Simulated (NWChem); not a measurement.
## Single-point calculation of HCl

The run: single-point calculation of HCl. Method and program: wB97X-D3/def2-SVPD, RKS, dispersion own D3(0) (NWChem 7.3.0).

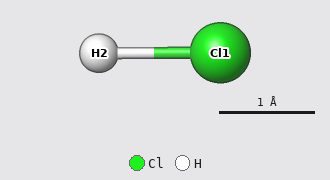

Figure 1. The structure (ball-and-stick view, seen on its broad side; atoms are numbered from 1 in the order of the input). Bond lengths as drawn: Cl–H 1.28 Å.

### The input
```
start job
memory 2200 mb

geometry units angstroms noautosym nocenter noautoz
  Cl     1.668770     1.095530    -3.828680
  H      1.752060    -0.020940    -3.210720
end

basis spherical bse
  * library def2-SVPD
end

dft
  xc wb97x-d3
  grid fine
  convergence energy 1e-08
  iterations 100
  mulliken
  print low
end

task dft energy
```

Launch command:
```bash
nwchem job.nw > job.out
```

### The program's output
```
Northwest Computational Chemistry Package (NWChem) 7.3.0
             --------------------------------------------------------

           Job information
           ---------------

    nwchem branch   = 7.3.0
    use scalapack   = T
    input           = job.nw
    prefix          = job.
    data base       = ./job.db
    status          = startup
    nproc           =        1

           Memory information
           ------------------

    heap     =     72089600 doubles =      550.0 Mbytes
    stack    =     72089597 doubles =      550.0 Mbytes
    global   =    144179200 doubles =     1100.0 Mbytes (distinct from heap & stack)
    total    =    288358397 doubles =     2200.0 Mbytes
    verify   = yes
    hardfail = no

           Directory information
           ---------------------

  0 permanent = .
  0 scratch   = .

                                NWChem Input Module
                                -------------------

 Scaling coordinates for geometry "geometry" by  1.889725989
 (inverse scale =  0.529177249)

                             Geometry "geometry" -> ""
                             -------------------------

 Output coordinates in angstroms (scale by  1.889725989 to convert to a.u.)

  No.       Tag          Charge          X              Y              Z
 ---- ---------------- ---------- -------------- -------------- --------------
    1 Cl                  17.0000     1.66877000     1.09553000    -3.82868000
    2 H                    1.0000     1.75206000    -0.02094000    -3.21072000

      Atomic Mass
      -----------

      Cl                34.968850
      H                  1.007825

 Effective nuclear repulsion energy (a.u.)       7.0347570546

            Nuclear Dipole moment (a.u.)
            ----------------------------
        X                 Y               Z
 ---------------- ---------------- ----------------
    56.9207199609    35.1547048464  -129.0650346913

            XYZ format geometry
            -------------------
     2
 geometry
 Cl                    1.66877000     1.09553000    -3.82868000
 H                     1.75206000    -0.02094000    -3.21072000

 ==============================================================================
                                internuclear distances
 ------------------------------------------------------------------------------
       center one      |      center two      | atomic units |  angstroms
 ------------------------------------------------------------------------------
    2 H                |   1 Cl               |     2.41657  |     1.27880
 ------------------------------------------------------------------------------
                         number of included internuclear distances:          1
 ==============================================================================

 Summary of "ao basis" -> "" (spherical)
 ------------------------------------------------------------------------------
       Tag                 Description            Shells   Functions and Types
 ---------------- ------------------------------  ------  ---------------------
 *                         def2-SVPD                  on all atoms

                                 NWChem DFT Module
                                 -----------------

                      Basis "ao basis" -> "ao basis" (spherical)
                      -----
  [basis functions not shown]

 Summary of "ao basis" -> "ao basis" (spherical)
 ------------------------------------------------------------------------------
       Tag                 Description            Shells   Functions and Types
 ---------------- ------------------------------  ------  ---------------------
 Cl                        def2-SVPD                11       27   5s4p2d
 H                         def2-SVPD                 4        8   2s2p

  int_init: cando_txs set to always be  F
  Caching 1-el integrals
   Time after variat. SCF:      0.0

     ---------------------------------------------
      Total Density - Mulliken Population Analysis
     ---------------------------------------------

    Atom       Charge   Shell Charges
 -----------   ------   -------------------------------------------------------
    1 Cl  17    17.40   2.00  1.99  1.24  0.67  0.02  5.94  2.16  3.19  0.18  0.01  0.00
    2 H    1     0.60   0.51  0.04  0.04  0.01
   Time prior to 1st pass:      0.0

           Memory utilization after 1st SCF pass:
           Heap Space remaining (MW):       37.90            37895536
          Stack Space remaining (MW):       72.09            72089292

   convergence    iter        energy       DeltaE   RMS-Dens  Diis-err    time
 ---------------- ----- ----------------- --------- --------- ---------  ------
 d= 0,ls=0.0,diis     1   -460.6502425610 -4.68D+02  8.92D-03  1.52D-01     0.3
 d= 0,ls=0.0,diis     2   -460.6643550972 -1.41D-02  3.31D-03  1.89D-02     0.5
 d= 0,ls=0.0,diis     3   -460.6668152109 -2.46D-03  7.28D-04  1.09D-03     0.7
 d= 0,ls=0.0,diis     4   -460.6669770272 -1.62D-04  1.23D-04  1.78D-05     1.0
 d= 0,ls=0.0,diis     5   -460.6669804483 -3.42D-06  3.58D-05  1.75D-06     1.2
 d= 0,ls=0.0,diis     6   -460.6669808888 -4.41D-07  6.49D-06  1.73D-08     1.4
 d= 0,ls=0.0,diis     7   -460.6669808964 -7.60D-09  5.58D-07  1.29D-10     1.7

         Total DFT energy =     -460.666980896441
      One electron energy =     -649.588892928701
           Coulomb energy =      210.470107214336
    Exchange-Corr. energy =      -28.582951866750
 Nuclear repulsion energy =        7.034757054649

    Dispersion correction =       -0.000000369975

 Numeric. integr. density =       18.000000200817

     Total iterative time =      1.6s

     ---------------------------------------------
      Total Density - Mulliken Population Analysis
     ---------------------------------------------

    Atom       Charge   Shell Charges
 -----------   ------   -------------------------------------------------------
    1 Cl  17    17.23   2.00  1.98  1.27  0.63  0.04  5.93  2.17  2.99  0.18  0.02  0.01
    2 H    1     0.77   0.67  0.01  0.05  0.04

     -------------------------------------------
      Total Density - Lowdin Population Analysis
     -------------------------------------------

    Atom       Charge   Shell Charges
 -----------   ------   -------------------------------------------------------
    1 Cl  17    16.70   2.00  1.95  0.94  0.60  0.14  5.82  2.24  2.67  0.30  0.02  0.02
    2 H    1     1.30   0.56  0.22  0.10  0.42

 Task  times  cpu:        1.7s     wall:        1.7s
 Total times  cpu:        1.7s     wall:        1.7s
```

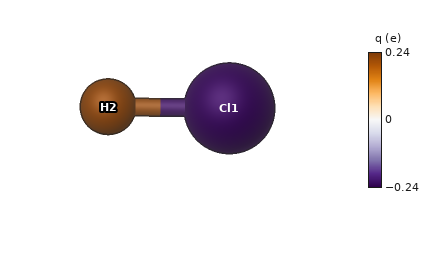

Figure 2. Mulliken charges, as the colour of each atom (ball-and-stick view, seen at a tilt; atoms are numbered from 1 in the order of the input). By element: Cl −0.23 and H +0.23 e.

### Key numbers

```tsv
quantity	value
outcome	converged
total energy	−460.666981 hartree
dispersion energy	0.000000 hartree
hardware	1 thread of Intel Xeon (Granite Rapids), 16 GiB of memory available, shared host
wall time	2.3 s
peak memory	0.11 GiB
```
